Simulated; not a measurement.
## Stack of 2H-MoTe2 under alpha-Ga2S3 ferroelectric layer, upper layer turned by 180° in a perpendicular field

What dipole does a perpendicular field induce in the stack of 2H-MoTe2 under alpha-Ga2S3 ferroelectric layer, upper layer turned by 180°, and does the gap follow? A positive field points along +c.

Main program and level: unnamed code; plane-wave DFT, PBE-D3(BJ), built-in PAW.

### Step 1. The structure

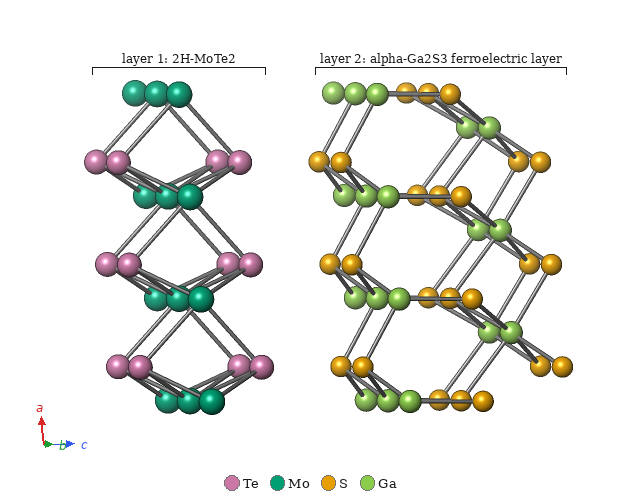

The starting structure, seen from the side, with the c axis across the page (tellurium pink, molybdenum teal, sulfur orange, gallium green). 3×2×1 cells are drawn. Bonds to atoms that aren't drawn are left out. Some periodic images of atoms are drawn too.

The cell holds 8 atoms: 2 Te, 1 Mo, 3 S and 2 Ga. Cell: a = 3.600 Å, b = 3.600 Å, c = 57.228 Å, α = 90.0°, β = 90.0°, γ = 120.0°. Regions: layer 1: 2H-MoTe2, 3 atoms (2 Te and 1 Mo); layer 2: alpha-Ga2S3 ferroelectric layer, 5 atoms (3 S and 2 Ga). Vacuum lies along c.

### Step 2. Relaxation

The starting cell is a guess, so the in-plane lattice and the atoms are relaxed first, with the slab cut off from its images along the normal.

Contents of input.yaml:

```yaml
crystal:
  lattice:
    - [3.6, 0.0, 0.0]
    - [-1.8, 3.1176914536, 0.0]
    - [0.0, 0.0, 57.2283881193]
  atoms:
    - { symbol: Te, position: [0.3333333333, 0.6666666667, 0.3852982886] }
    - { symbol: Mo, position: [0.0, 0.0, 0.4182723313] }
    - { symbol: Te, position: [0.3333333333, 0.6666666667, 0.451246374] }
    - { symbol: S, position: [0.3333333333, 0.6666666667, 0.5062889867] }
    - { symbol: Ga, position: [0.0, 0.0, 0.525990828] }
    - { symbol: S, position: [0.0, 0.0, 0.5656564568] }
    - { symbol: Ga, position: [0.6666666667, 0.3333333333, 0.5928594048] }
    - { symbol: S, position: [0.3333333333, 0.6666666667, 0.6147017114] }
  periodic: [true, true, false]
kpoints:
  mp_grid: { grid: [12, 12, 1] }
hamiltonian:
  xc: pbe
  dispersion: d3bj
scf:
  occupations: { method: fermi_dirac, width: 0.05 }
  convergence: { dr2_threshold: 1.0e-09 }
relax:
  f_tol: 0.004
  max_steps: 90
  cell: {}
output:
  write_potential: true
  write_density: true
  volumetric_format: npy
```

Started as:

```bash
$ dft run input.yaml --threads 4 --pin off --max-ram 8192MiB --backend cpu --events-out ev --progress --plain --runs-dir out
```

Numbers of over 12 decimals in the logs are rounded to 6 here.

What it wrote:

```text
Warning: relax.cell: scf.convergence.dr2_threshold = 1e-9 eV is looser than the 1.49554420315e-10 eV advised for a relaxation that steers and ends on the stress (1e-10 eV for each atom of the cell: 8, times the square of relax.cell.stress_2d_tol = 0.05 N/m over 23.1 Å (the atoms' height at the walk's start and 5 Å past either face), 2.162e-2 GPa, over a crystal's default 0.05). What an SCF threshold leaves in a stress goes as its square root, and in the free energy as the threshold itself, and one threshold admits the most on a small cell: [figures from the program's tests cut] Set scf.convergence.dr2_threshold to 1.49554420315e-10 eV or tighter. [rest of the remark cut]
Engine: dft, x86_64-unknown-linux-gnu
Pseudopotentials: kind: paw
Pseudopotential: Te, paw, valence charge 16, recommended cutoff 420 eV (normal), Te.paw
Pseudopotential: Mo, paw, valence charge 14, recommended cutoff 420 eV (normal), Mo.paw
Pseudopotential: S, paw, valence charge 6, recommended cutoff 420 eV (normal), S.paw
Pseudopotential: Ga, paw, valence charge 13, recommended cutoff 420 eV (normal), Ga.paw
Functional definition: PBE
  parameter kappa = 0.804
  parameter beta = 0.066725
  exchange = pbe_x(kappa = kappa, mu = beta*pi^2/3)
  correlation = pbe_c(beta = beta)
Crystal: 8 atoms, lattice volume = 642.314 Å³
Basis set: ecut = 420 eV, 12395 PW (Γ), exchange–correlation on 50×50×768 points (8 copies of the dense FFT grid, shifted against one another)
Bands: 54, of which v1, the nominal top of the filled ones, is band 45 counted from 1 (44 counted from 0)
Symmetry: 6 space group operations
Space group: P3m1 (ITA 156), of the structure as read, at distance tolerance 8.6e-5 Å
k-points: 19 of 144 (time reversal used)
Non-local potential: Te, projectors of the file, l = 0: 2, l = 1: 2, l = 2: 2, l = 3: 2
Non-local potential: Mo, projectors of the file, l = 0: 3, l = 1: 2, l = 2: 2, l = 3: 1
Non-local potential: S, projectors of the file, l = 0: 2, l = 1: 2, l = 2: 2
Non-local potential: Ga, projectors of the file, l = 0: 2, l = 1: 2, l = 2: 3, l = 3: 1
PAW form: soft (Blöchl's): semilocal exchange-correlation on the pseudo side does not see the compensation charge
PAW one-centre angular grid: Te, 590 points (default); XC on 64 Gauss nodes
PAW one-centre angular grid: Mo, 590 points (default); XC on 64 Gauss nodes
PAW one-centre angular grid: S, 110 points (default); XC on 64 Gauss nodes
PAW one-centre angular grid: Ga, 590 points (default); XC on 64 Gauss nodes
Initial density: superposition of atomic densities (neutral atoms: chi_scale 0, normalization atom), corrected by the library's trained network
Initial wavefunctions: pseudopotential atomic-orbital guess
Functional: x = pbe(κ = 0.804, μ = 0.219515), c = pbe(β = 0.066725)
SCF iter   1: F=—  HF=-29194.074671 eV  |F-HF|=—  |Δ(HF+E_count)|=         —  Δρ=1.91e-3  dr2=1.35e-1  ethr=1.77e-3  ⟨swp⟩=17.8  Hψ=6670  notcnv=0
preconditioner: auto → Resta (q_TF=auto, 1.966 Å⁻¹)  ε∞=2.1  [insulator: Δε(μ)=1.075 eV  Ē_g=11.151 eV  σ=0.050 eV  W_gap=1.00  n_scr=34 (ndim 8)  ℏωp=11.5 eV  f_vac=0.705  D(μ)=0.00/eV (n_scr^D=0)  ε∞_Penn≈2.1  vacuum switching on, ρ_ref=9.0e-3 e/Å³]
SCF iter   2: F=—  HF=-29194.117558 eV  |F-HF|=—  |Δ(HF+E_count)|=   4.29e-2  Δρ=2.38e-3  dr2=5.84e-1  ethr=1.50e-4  ⟨swp⟩=4.4  Hψ=2528  notcnv=0  defer=35
SCF iter   3: F=—  HF=-29194.074531 eV  |F-HF|=—  |Δ(HF+E_count)|=   4.30e-2  Δρ=8.07e-4  dr2=1.55e-2  ethr=1.50e-4  ⟨swp⟩=3.9  Hψ=1598  notcnv=0  defer=35
SCF iter   4: F=—  HF=-29194.076691 eV  |F-HF|=—  |Δ(HF+E_count)|=   2.16e-3  Δρ=5.91e-4  dr2=2.50e-2  ethr=1.73e-5  ⟨swp⟩=2.8  Hψ=1688  notcnv=0  defer=34
SCF iter   5: F=—  HF=-29194.075553 eV  |F-HF|=—  |Δ(HF+E_count)|=   1.14e-3  Δρ=2.55e-4  dr2=2.16e-3  ethr=1.73e-5  ⟨swp⟩=2.3  Hψ=1192  notcnv=0  defer=34
SCF iter   6: F=—  HF=-29194.075596 eV  |F-HF|=—  |Δ(HF+E_count)|=   4.25e-5  Δρ=1.08e-4  dr2=2.01e-4  ethr=2.40e-6  ⟨swp⟩=2.6  Hψ=1470  notcnv=0  defer=34
SCF iter   7: F=—  HF=-29194.075613 eV  |F-HF|=—  |Δ(HF+E_count)|=   1.74e-5  Δρ=6.51e-5  dr2=3.88e-5  ethr=2.23e-7  ⟨swp⟩=3.1  Hψ=1704  notcnv=0  defer=34
SCF iter   8: F=—  HF=-29194.075636 eV  |F-HF|=—  |Δ(HF+E_count)|=   2.25e-5  Δρ=2.80e-5  dr2=3.28e-6  ethr=4.31e-8  ⟨swp⟩=2.7  Hψ=1668  notcnv=0  defer=34
SCF iter   9: F=—  HF=-29194.075812 eV  |F-HF|=—  |Δ(HF+E_count)|=   1.76e-4  Δρ=1.16e-5  dr2=6.52e-7  ethr=3.65e-9  ⟨swp⟩=3.6  Hψ=2307  notcnv=0  defer=34
SCF iter  10: F=—  HF=-29194.075813 eV  |F-HF|=—  |Δ(HF+E_count)|=   1.06e-6  Δρ=3.77e-6  dr2=8.14e-8  ethr=7.24e-10  ⟨swp⟩=3.2  Hψ=2079  notcnv=0  defer=34
SCF iter  11: F=—  HF=-29194.075813 eV  |F-HF|=—  |Δ(HF+E_count)|=   3.05e-7  Δρ=1.26e-6  dr2=1.12e-8  ethr=9.04e-11  ⟨swp⟩=3.1  Hψ=2128  notcnv=0  defer=34
SCF iter  12: F=—  HF=-29194.075813 eV  |F-HF|=—  |Δ(HF+E_count)|=   4.01e-8  Δρ=4.44e-7  dr2=8.03e-9  ethr=1.25e-11  ⟨swp⟩=2.9  Hψ=1947  notcnv=0  defer=34
SCF iter  13: F=—  HF=-29194.075813 eV  |F-HF|=—  |Δ(HF+E_count)|=  6.62e-10  Δρ=3.69e-7  dr2=9.05e-9  ethr=8.92e-12  ⟨swp⟩=2.7  Hψ=1451  notcnv=0  defer=34
SCF iter  14: F=-29194.075813 eV  HF=-29194.075813 eV  |F-HF|=8.11e-10  |Δ(HF+E_count)|=  5.02e-10  Δρ=1.50e-7  dr2=6.18e-10  ethr=1.11e-12  ⟨swp⟩=9.8  Hψ=7623  notcnv=0
SCF 1 converged in 14 iterations: F = -29194.075813 eV  dr2 = 6.18e-10
  greatest PAW one-centre occupation: 0.998 electrons in one spin orbital (limit 2), on the Mo atom at site 1 (counted from 0), in its partial waves of l = 0
relax step   1: F+E_penalty+E_count = -29194.07581338 eV  Δ(F+E_penalty+E_count) = +0.000e0 eV  max|allowed force component| = 1.860e0 eV/Å  Δτ_max = 0.0000 Å  P = -6.189 N/m  Ω = 642.314 Å³  fix = [c, alpha, beta]  reactions: c -0.000 N/m  (14 SCF iters, accepted)
Crystal: 8 atoms, lattice volume = 637.562 Å³
Basis set: ecut = 420 eV, 12221 PW (Γ), exchange–correlation on 50×50×768 points (8 copies of the dense FFT grid, shifted against one another)
Initial density: handed on by an earlier stage of this run
Initial wavefunctions: those handed on with the density
iter 1 solved again at ethr=2.20e-4 eV; its pass at ethr=3.10e-3 eV (dr2=1.98e-1 eV) is discarded
SCF iter   1: F=—  HF=-29194.396423 eV  |F-HF|=—  |Δ(HF+E_count)|=         —  Δρ=4.62e-3  dr2=2.07e-1  ethr=2.20e-4  ⟨swp⟩=3.2  Hψ=6773  notcnv=0
preconditioner: auto → Resta (q_TF=auto, 1.969 Å⁻¹)  ε∞=2.0  [insulator: Δε(μ)=0.875 eV  Ē_g=11.374 eV  σ=0.050 eV  W_gap=1.00  n_scr=34 (ndim 8)  ℏωp=11.6 eV  f_vac=0.708  D(μ)=0.00/eV (n_scr^D=0)  ε∞_Penn≈2.0  vacuum switching on, ρ_ref=9.4e-3 e/Å³]
[...]
relax step   6: F+E_penalty+E_count = -29194.49525790 eV  Δ(F+E_penalty+E_count) = -1.813e-3 eV  max|allowed force component| = 2.565e-2 eV/Å  Δτ_max = 0.0310 Å  P = -0.079 N/m  Ω = 629.029 Å³  energy of the carried Pulay correction = +7.074e-4 eV  fix = [c, alpha, beta]  reactions: c -0.000 N/m  (14 SCF iters, accepted)
[...]
relax step   7: F+E_penalty+E_count = -29194.49552113 eV  Δ(F+E_penalty+E_count) = -2.632e-4 eV  max|allowed force component| = 1.720e-2 eV/Å  Δτ_max = 0.0107 Å  P = -0.002 N/m  Ω = 628.333 Å³  energy of the carried Pulay correction = +7.449e-4 eV  fix = [c, alpha, beta]  reactions: c -0.000 N/m  (13 SCF iters, accepted)
[...]
relax step   8: F+E_penalty+E_count = -29194.49557170 eV  Δ(F+E_penalty+E_count) = -5.057e-5 eV  max|allowed force component| = 5.661e-3 eV/Å  Δτ_max = 0.0077 Å  P = +0.007 N/m  Ω = 628.407 Å³  energy of the carried Pulay correction = +7.409e-4 eV  fix = [c, alpha, beta]  reactions: c +0.000 N/m  (11 SCF iters, accepted)
[...]
relax step   9: F+E_penalty+E_count = -29194.49557587 eV  Δ(F+E_penalty+E_count) = -4.162e-6 eV  max|allowed force component| = 1.078e-3 eV/Å  Δτ_max = 0.0013 Å  P = +0.000 N/m  Ω = 628.400 Å³  energy of the carried Pulay correction = +7.413e-4 eV  fix = [c, alpha, beta]  reactions: c +0.000 N/m  (8 SCF iters, accepted)
Basis set: ecut = 420 eV, 12149 PW (Γ), exchange–correlation on 48×48×768 points (8 copies of the dense FFT grid, shifted against one another)
Initial wavefunctions: pseudopotential atomic-orbital guess (no wavefunctions were taken with the density)
iter 1 solved again at ethr=2.71e-7 eV; its pass at ethr=3.10e-3 eV (dr2=2.43e-4 eV) is discarded
SCF iter   1: F=—  HF=-29194.494637 eV  |F-HF|=—  |Δ(HF+E_count)|=         —  Δρ=1.39e-5  dr2=2.94e-7  ethr=2.71e-7  ⟨swp⟩=6.1  Hψ=11595  notcnv=0
SCF iter   2: F=—  HF=-29194.494803 eV  |F-HF|=—  |Δ(HF+E_count)|=   1.66e-4  Δρ=9.60e-6  dr2=2.16e-7  ethr=3.27e-10  ⟨swp⟩=4.3  Hψ=3177  notcnv=0
SCF iter   3: F=—  HF=-29194.494803 eV  |F-HF|=—  |Δ(HF+E_count)|=   1.17e-7  Δρ=3.26e-6  dr2=3.04e-7  ethr=2.40e-10  ⟨swp⟩=2.5  Hψ=1670  notcnv=0
SCF iter   4: F=—  HF=-29194.494803 eV  |F-HF|=—  |Δ(HF+E_count)|=   1.70e-8  Δρ=2.61e-6  dr2=2.34e-7  ethr=2.40e-10  ⟨swp⟩=2.9  Hψ=1805  notcnv=0
SCF iter   5: F=—  HF=-29194.494803 eV  |F-HF|=—  |Δ(HF+E_count)|=   2.09e-8  Δρ=8.99e-7  dr2=2.26e-8  ethr=2.40e-10  ⟨swp⟩=1.9  Hψ=1084  notcnv=0
SCF iter   6: F=—  HF=-29194.494803 eV  |F-HF|=—  |Δ(HF+E_count)|=   1.18e-9  Δρ=3.43e-7  dr2=2.14e-9  ethr=2.51e-11  ⟨swp⟩=2.9  Hψ=1533  notcnv=0
SCF iter   7: F=-29194.494803 eV  HF=-29194.494803 eV  |F-HF|=2.33e-10  |Δ(HF+E_count)|=  2.98e-10  Δρ=1.68e-7  dr2=1.09e-10  ethr=1.11e-12  ⟨swp⟩=17.0  Hψ=8683  notcnv=0
SCF 10 converged in 7 iterations: F = -29194.494803 eV  dr2 = 1.09e-10
relax step  10: F+E_penalty+E_count = -29194.49480267 eV  Δ(F+E_penalty+E_count) = +7.732e-4 eV  max|allowed force component| = 1.082e-3 eV/Å  Δτ_max = 0.0000 Å  P = +0.003 N/m  Ω = 628.400 Å³  fix = [c, alpha, beta]  reactions: c +0.000 N/m  stress off target by 3.08e-3 N/m on what of the cell is left free  SCF on the basis re-selected at this cell (its energy is not comparable with the rows above)  (7 SCF iters)
basis re-selected at this cell: Δ(F+E_penalty+E_count) = +7.732e-4 eV, ΔP = +0.003 N/m vs the last step (what re-selecting the basis moved, of the pressure what is left beyond the Pulay correction that the steps carried, after the strain that the cell walked since its last selection, with what the two solves' SCF thresholds leave and, on support functions, any second-order correction that the steps lacked; it is no measure of the basis error at this ecutwfc). The dense FFT grid was sized anew with the basis: this SCF ran on 24×24×384 points, the steps before it on 25×25×384, so part of this shift can come from that change (see relax.cell in the input reference). [rest of the remark cut]
WARN: The output density's exchange-correlation potential varies sharply where the density is thin. Do not read a vacuum level from v_tot or v_xc, or from such a field of the output density. On a cell that repeats whose density bears no net charge and no dipole along the vacuum's axis use v_es (v_loc + v_h of the components); under efield.dipole_correction with no amplitude use v_es + v_field, which holds any externa [...]
SCF converged after 7 iterations
Free energy (F): -29194.494803 eV
Harris-Foulkes:  -29194.494803 eV  (|F-HF|=2.33e-10)
Internal energy: -29194.494801 eV  (E = F + TS)
E sigma→0 (E₀):  -29194.494802 eV
Entropy (-TS):   -0.000001 eV (-0.000 meV/atom)
Fermi energy:    -5.090692 eV
--- Per-component energies (eV) ---
  E_band       = -2081.060216
  E_kinetic    = 1355.820831
  E_local      = -602982.869112  (includes V_loc(G=0)·N_el)
  E_nonlocal   = 464.818812
  E_hartree    = 300824.980312
  E_xc         = -860.500235
  E_vxc        = -814.484859  (∫ρ·V_xc dr)
  E_paw        = -18312.504915  (= ΣΔE_a)
  E_vpaw       = -1754.308272  (= ΣTr[D̂ρ^β])
  E_aug_tail   = -0.000552  (compensation charges beyond the density's cutoff)
  E_ewald      = 290318.383427
  E_disp       = -2.623369  (pairwise vdW)
  E_smearing   = -0.000001  (= −TS)
  E_closure    = 0.000000  (closes the sum)
  Σ components = -29194.494803   (vs F -29194.494803, Δ=0.00e0)
--- Forces (eV/Å), atoms counted from 1 ---
  atom   1  Te    -0.00000000    -0.00000000    -0.00037317
  atom   2  Mo     0.00000000     0.00000000    -0.00067278
  atom   3  Te    -0.00000000    -0.00000000     0.00042281
  atom   4  S      0.00000000     0.00000000     0.00034927
  atom   5  Ga     0.00000000    -0.00000000    -0.00108085
  atom   6  S      0.00000000     0.00000000     0.00106436
  atom   7  Ga    -0.00000000     0.00000000    -0.00022225
  atom   8  S      0.00000000    -0.00000000     0.00052016
  max |Σ_I F_I| component: 7.54e-6 eV/Å
--- 2D stress c σ (N/m, compression-positive) ---
        0.003081       0.000000       0.000000
       -0.000000       0.003081       0.000000
        0.000000       0.000000       0.000000
  P = ½ c Tr σ = 0.0031 N/m
--- Band table (eV; the first three rows and the last of 19) ---
  k-point 0: bands = [... 41 lower, -6.2975, -6.1666, -6.1666, -5.9885, -4.0765, -2.7371, -2.5832, -2.5832, ... 5 higher]
  k-point 1: bands = [... 41 lower, -6.3914, -6.3648, -6.0283, -5.9993, -3.7133, -2.9607, -2.8162, -2.5047, ... 5 higher]
  k-point 2: bands = [... 41 lower, -6.8875, -6.3708, -6.1014, -6.0007, -3.6436, -3.4531, -3.2463, -2.9691, ... 5 higher]
  k-point 18: bands = [... 41 lower, -8.0390, -7.2784, -6.5267, -5.6237, -4.5681, -3.7678, -3.5544, -3.1090, ... 5 higher]
  the weakly bound empty levels are not read free of the cell's end (no_gap_told)
--- Relaxed structure (9 steps of the walk, 8 accepted, 1 SCFs on fresh bases) ---
  F+E_penalty+E_count = -29194.49480267 eV   max|allowed force component| = 1.082e-3 eV/Å   (the final SCF, on the basis selected at the relaxed cell)
  cell:  # Å, volume = 628.4003 Å³
    - [3.560796, 0, 0]
    - [-1.780398, 3.083740, 0]
    - [0, 0, 57.2283881193]
  atoms:
    - { symbol: Te, position: [0.333333, 0.666667, 0.381642] }
    - { symbol: Mo, position: [-1.2346182858277119e-17, -2.0816681711721697e-17, 0.413013] }
    - { symbol: Te, position: [0.333333, 0.666667, 0.444375] }
    - { symbol: S, position: [0.333333, 0.666667, 0.511228] }
    - { symbol: Ga, position: [-6.818193596830155e-18, -2.0816681711721685e-17, 0.530128] }
    - { symbol: S, position: [-7.538186774162451e-18, -2.0816681711721685e-17, 0.568569] }
    - { symbol: Ga, position: [0.666667, 0.333333, 0.595521] }
    - { symbol: S, position: [0.333333, 0.666667, 0.615839] }
```

Run time: 4.7 min. Hardware: 4 threads of Intel Xeon at 2.70GHz, shared host; peak memory 1.4 GiB; 18 min of CPU time.

The steps of the relaxation:

```
step  energy less that of the first step (eV)  largest force component (eV/Å)  volume (Å³)
   1                                   0.0000                          1.8597       642.31
   2                                  -0.2901                          0.8294       637.56
   3                                  -0.3946                          0.2710       635.34
   4                                  -0.2953                          1.3073       628.70
   5                                  -0.4176                          0.0548       631.14
   6                                  -0.4194                          0.0256       629.03
   7                                  -0.4197                          0.0172       628.33
   8                                  -0.4198                          0.0057       628.41
   9                                  -0.4198                          0.0011       628.40
 10*                                  -0.4190                          0.0011       628.40
```

Relaxation steps marked * repeat the geometry before them on a plane-wave basis chosen anew for their cell, so energy and pressure can jump there. Relaxation step 4 was tried and not accepted.

The run keeps the 6 symmetry operations that it works with, so distortions that break them were not tested.

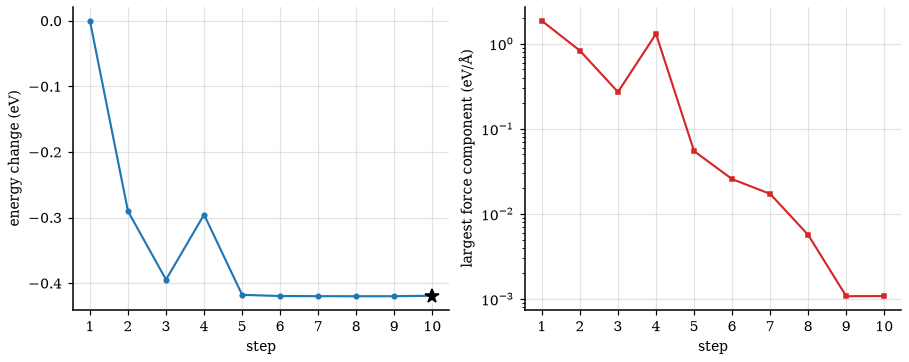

Energy and largest force along the relaxation. Stars mark steps on a basis chosen anew.

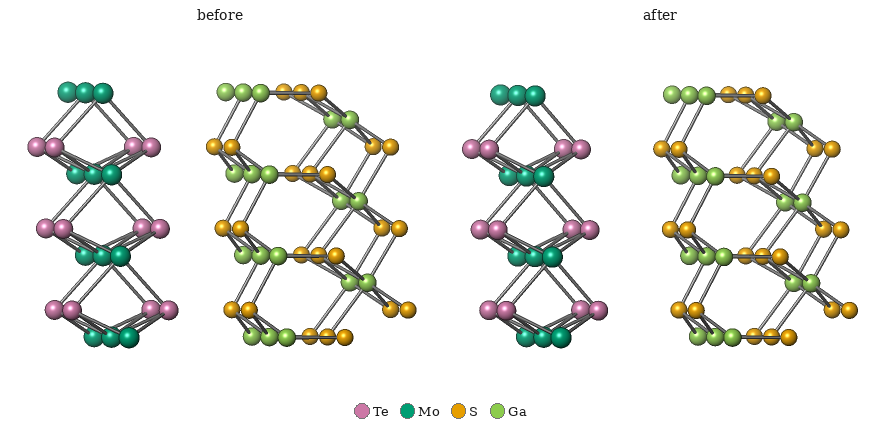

Before and after, at one scale. Bonds to atoms that aren't drawn are left out.

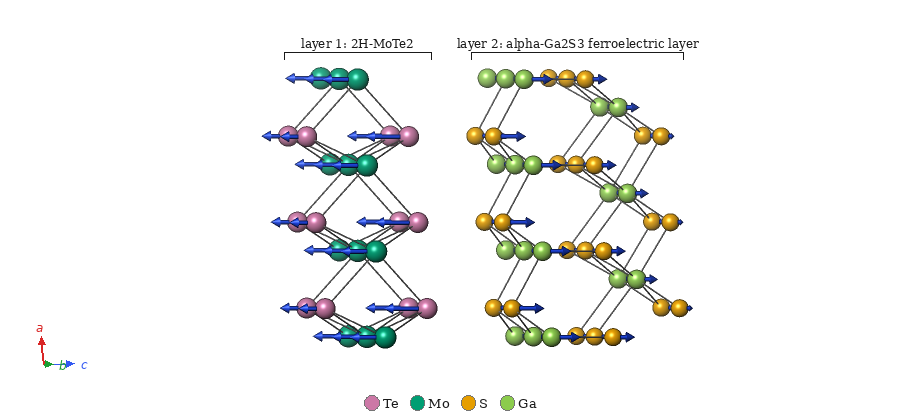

Displacements in the relaxation, exaggerated, measured against the changing cell; the longest in the cell stands for 0.39 Å. Bonds to atoms that aren't drawn are left out. 3×2×1 cells are drawn. Some periodic images of atoms are drawn too.

```csv
cell as run,before,after,change
a (Å),3.600,3.561,-1.1 %
b (Å),3.600,3.561,-1.1 %
```

The atoms that moved most (Å, along periodic axes as changes of fractional coordinates times the final cell, across vacuum about the mean position):

```
atom     dx     dy      dz  length
 Te3  0.000  0.000  -0.393   0.393
 Mo2  0.000  0.000  -0.301   0.301
  S4  0.000  0.000   0.283   0.283
 Ga5  0.000  0.000   0.237   0.237
 Te1  0.000  0.000  -0.209   0.209
  S6  0.000  0.000   0.167   0.167
 Ga7  0.000  0.000   0.152   0.152
  S8  0.000  0.000   0.065   0.065
```

The lattice constant a goes from 3.600 to 3.561 Å.

[end of part 1 of 2]

[Logs are printed without paths, hosts, clocks, repeated set-up lines and the standing remarks that a program may print on its own settings, such as how far it seeks lower states.]

[Hosts, paths, dates, database ids (printed as entryN), source tags and the programs' standing remarks are cut or masked in the printed files.]

[Maps of the electrostatic potential energy from the program leave out the sawtooth potential of an applied field or a dipole correction, so their vacuum need not be flat; planar profiles and work functions include it.]
